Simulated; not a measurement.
Single-point calculation, with input and output: LaTe

The run: single-point calculation of LaTe (2 atoms in the cell). Method and program: DFT PBEsol, scalar-relativistic, plane waves, PAW, no spin polarisation.

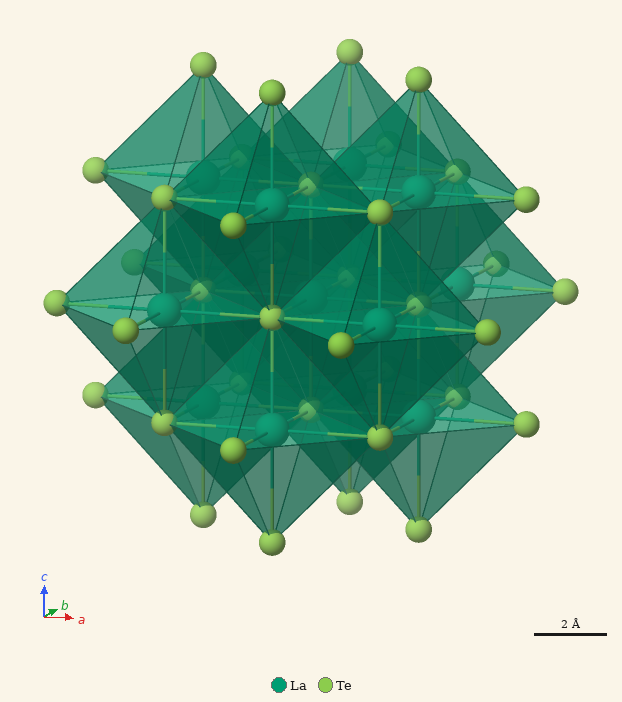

The input geometry (polyhedral view of the cell 4 times as large as that of the calculation, set on its symmetry axes, seen slightly off an axis; polyhedra are completed across the faces of the cell).

### Input
```yaml
crystal:
  lattice:
    - [0.0, 3.2216676998, 3.2216676998]
    - [3.2216676998, 0.0, 3.2216676998]
    - [3.2216676998, 3.2216676998, 0.0]
  atoms:
    - { symbol: La, position: [0.5, 0.5, 0.5] }
    - { symbol: Te, position: [0.0, 0.0, 0.0] }
basis:
  ecutwfc: 420
  ecutrho_ratio: 4
kpoints:
  mp_grid: { grid: [10, 10, 10] }
hamiltonian:
  xc: pbesol
scf:
  occupations: { method: gaussian, width: 0.05 }
output:
  forces: true
  stress: true
  eigenvalues: true
```

Hardware: 8 threads of Arm Neoverse V1, 24 GiB of memory available, shared host.

Launched with:
```bash
dft run input.yaml --threads 8 --pin off --max-ram 15360MiB --backend cpu --events-out ev --progress --plain --runs-dir out
```

### What the program printed
```
Engine: dft, aarch64-unknown-linux-gnu
Pseudopotentials: kind: paw
Pseudopotential: La, paw, valence charge 11, recommended cutoff 420 eV (normal), La.paw
Pseudopotential: Te, paw, valence charge 16, recommended cutoff 420 eV (normal), Te.paw
Functional definition: PBEsol
  exchange = pbesol_x
  correlation = pbesol_c
Crystal: 2 atoms, lattice volume = 66.876 Å³
Basis set: ecut = 420 eV, 1291 PW (Γ), exchange–correlation on 64×64×64 points (8 copies of the dense FFT grid, shifted against one another)
Bands: 18, of which v1, the nominal top of the filled ones, is band 14 counted from 1 (13 counted from 0)
Symmetry: 48 space group operations
Space group: Fm-3m (ITA 225), of the structure as read, at distance tolerance 4.1e-5 Å
k-points: 47 of 1000
Non-local potential: La, projectors of the file, l = 0: 3, l = 1: 2, l = 2: 2, l = 3: 3
Non-local potential: Te, projectors of the file, l = 0: 2, l = 1: 2, l = 2: 2, l = 3: 2
PAW form: soft (Blöchl's): semilocal exchange-correlation on the pseudo side does not see the compensation charge
PAW frozen core: La, regenerated for the run's functional, and the local potential with it (the file was generated under x = pbe(κ = 0.804, μ = 0.2195149727645171), c = pbe(β = 0.06672455060314922))
PAW frozen core: Te, regenerated for the run's functional, and the local potential with it (the file was generated under x = pbe(κ = 0.804, μ = 0.2195149727645171), c = pbe(β = 0.06672455060314922))
PAW one-centre angular grid: La, 590 points (default); XC on 64 Gauss nodes
PAW one-centre angular grid: Te, 590 points (default); XC on 64 Gauss nodes
Initial density: superposition of atomic densities (neutral atoms: chi_scale 0, normalization atom), corrected by the library's trained network
Initial wavefunctions: pseudopotential atomic-orbital guess
Functional: x = pbesol(κ = 0.804, μ = 0.12345679012345678), c = pbesol(β = 0.046)
SCF iter   1: F=—  HF=-13065.987410 eV  |F-HF|=—  |Δ(HF+E_count)|=         —  Δρ=2.29e-3  dr2=4.95e-3  ethr=1.77e-3  ⟨swp⟩=5.9  Hψ=3943  notcnv=0
preconditioner: auto → Kerker (q_TF=auto, 2.346 Å⁻¹)  [metal: Δε(μ)=0.020 eV  Ē_g=11.027 eV  σ=0.050 eV  W_gap=0.22  n_scr=14 (ndim 8)  ℏωp=17.6 eV  f_vac=0.000  D(μ)=1.65/eV (n_scr^D=14)]
SCF iter   2: F=—  HF=-13065.984806 eV  |F-HF|=—  |Δ(HF+E_count)|=   2.60e-3  Δρ=1.34e-3  dr2=1.76e-3  ethr=1.83e-5  ⟨swp⟩=2.0  Hψ=1820  notcnv=0  defer=13
SCF iter   3: F=—  HF=-13065.984524 eV  |F-HF|=—  |Δ(HF+E_count)|=   2.82e-4  Δρ=3.90e-4  dr2=1.22e-4  ethr=6.51e-6  ⟨swp⟩=2.0  Hψ=1593  notcnv=0  defer=13
SCF iter   4: F=—  HF=-13065.984478 eV  |F-HF|=—  |Δ(HF+E_count)|=   4.57e-5  Δρ=1.84e-4  dr2=4.11e-5  ethr=4.53e-7  ⟨swp⟩=2.0  Hψ=1330  notcnv=0  defer=13
SCF iter   5: F=—  HF=-13065.984471 eV  |F-HF|=—  |Δ(HF+E_count)|=   6.43e-6  Δρ=4.51e-5  dr2=1.39e-6  ethr=1.52e-7  ⟨swp⟩=2.0  Hψ=1021  notcnv=0  defer=13
SCF iter   6: F=—  HF=-13065.984472 eV  |F-HF|=—  |Δ(HF+E_count)|=   3.35e-7  Δρ=1.71e-5  dr2=2.41e-7  ethr=5.15e-9  ⟨swp⟩=2.0  Hψ=1415  notcnv=0  defer=13
SCF iter   7: F=-13065.984472 eV  HF=-13065.984472 eV  |F-HF|=7.51e-10  |Δ(HF+E_count)|=   8.34e-9  Δρ=2.96e-6  dr2=4.89e-9  ethr=3.70e-10  ⟨swp⟩=7.1  Hψ=3881  notcnv=0
SCF 1 converged in 7 iterations: F = -13065.984472 eV  dr2 = 4.89e-9
  greatest PAW one-centre occupation: 0.998 electrons in one spin orbital (limit 2), on the Te atom at site 1 (counted from 0), in its partial waves of l = 2
SCF converged after 7 iterations
Free energy (F): -13065.984472 eV
Harris-Foulkes:  -13065.984472 eV  (|F-HF|=7.51e-10)
Internal energy: -13065.982375 eV  (E = F + TS)
E sigma→0 (E₀):  -13065.983423 eV
Entropy (-TS):   -0.002096 eV (-1.048 meV/atom)
Fermi energy:    11.369432 eV
--- Per-component energies (eV) ---
  E_band       = -283.175097
  E_kinetic    = 373.225598
  E_local      = -1639.235601  (includes V_loc(G=0)·N_el)
  E_nonlocal   = -208.844725
  E_hartree    = 945.699359
  E_xc         = -262.026621
  E_vxc        = -251.925449  (∫ρ·V_xc dr)
  E_paw        = -9915.294426  (= ΣΔE_a)
  E_vpaw       = -447.792315  (= ΣTr[D̂ρ^β])
  E_aug_tail   = -0.000200  (compensation charges beyond the density's cutoff)
  E_ewald      = -2360.050084
  E_core_change = 0.544325  (= ΣΔE_core)
  E_smearing   = -0.002096  (= −TS)
  E_closure    = 0.000000  (closes the sum)
  Σ components = -13065.984472   (vs F -13065.984472, Δ=0.00e0)
--- Forces (eV/Å), atoms counted from 1 ---
  atom   1  La     0.00000000    -0.00000000    -0.00000000
  atom   2  Te    -0.00000000     0.00000000     0.00000000
  max |Σ_I F_I| component: 5.46e-30 eV/Å
--- Stress (GPa, compression-positive) ---
       -1.439052      -0.000000       0.000000
        0.000000      -1.439052      -0.000000
        0.000000      -0.000000      -1.439052
  P = ⅓ Tr σ = -1.4391 GPa (-14.391 kbar)
--- Band table (eV; the first three rows and the last of 47) ---
  k-point 0: bands = ["-26.0136", "-26.0136", "-25.9907", "-25.9907", "-25.9907", "-22.0687", "-5.7140", "-5.7140", "-5.7140", "-0.9781", "9.0537", "9.0537", "9.0537", "11.3329", "11.3329", "11.3329", "11.9989", "11.9989"]
  k-point 1: bands = ["-26.0137", "-26.0137", "-25.9907", "-25.9907", "-25.9907", "-22.0666", "-5.7659", "-5.7151", "-5.7151", "-0.8758", "8.6000", "8.8042", "8.8042", "11.3524", "11.4571", "11.4571", "12.2298", "12.2298"]
  k-point 2: bands = ["-26.0137", "-26.0137", "-25.9906", "-25.9905", "-25.9905", "-22.0610", "-5.8946", "-5.7180", "-5.7180", "-0.6078", "7.7233", "8.3136", "8.3136", "11.4106", "11.7670", "11.7670", "12.5233", "12.5233"]
  k-point 46: bands = ["-26.0161", "-26.0135", "-25.9905", "-25.9901", "-25.9897", "-22.0353", "-5.9444", "-5.8906", "-5.8744", "-0.3751", "7.4454", "7.7774", "7.9681", "11.3107", "12.1633", "12.5937", "12.6178", "12.6482"]
```

### Summary

```csv
quantity,value
outcome,converged
space group (tolerance 0.01 Å),Fm-3m (225)
electrons treated,27
free energy,−13065.9845 eV
Fermi energy,11.369 eV
gap on the k-point mesh,none (metallic)
pressure,−1.44 GPa
largest force (length of the vector),under 0.001 eV/Å
wall time,0.72 s (CPU time 3.9 s)
peak memory,0.46 GiB
```
